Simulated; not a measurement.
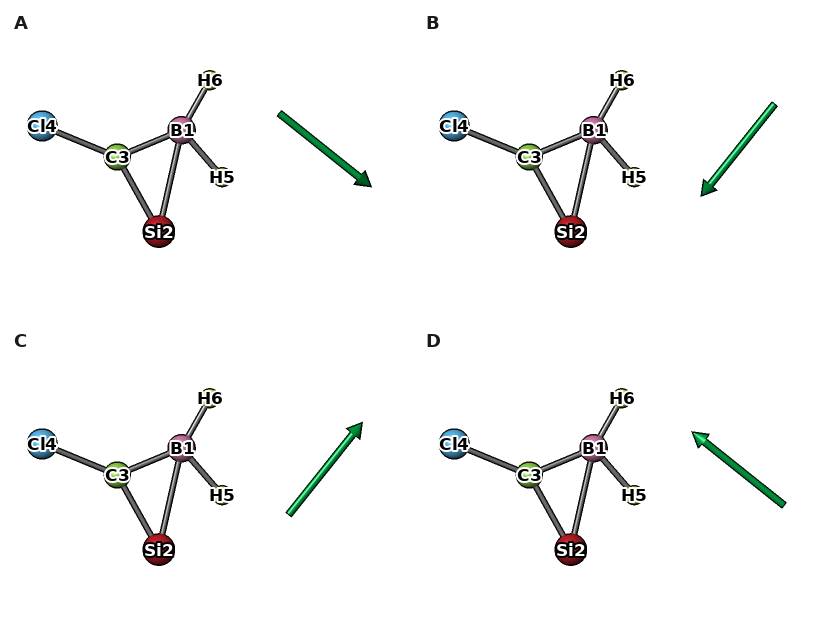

The same molecule four times, each with an arrow. The computed structure is the end point of a PBE0-D4/def2-TZVP optimisation. No frequency run is at hand to confirm it as a minimum. Level of theory: RKS PBE0-D4/def2-TZVP.

> Which arrow points along the dipole moment, from the negative to the positive end?

A. The dipole moment is 1.35 D; it points from the side of Cl4 to the side of H5 (the outermost atoms at the two ends).

Time and hardware: the PBE0-D4/def2-TZVP run behind this (6 atoms in its input) took 39 s of wall time on 2 threads of Intel Xeon Platinum 8175M. The host was shared, so the time is rough. The program was a development build.
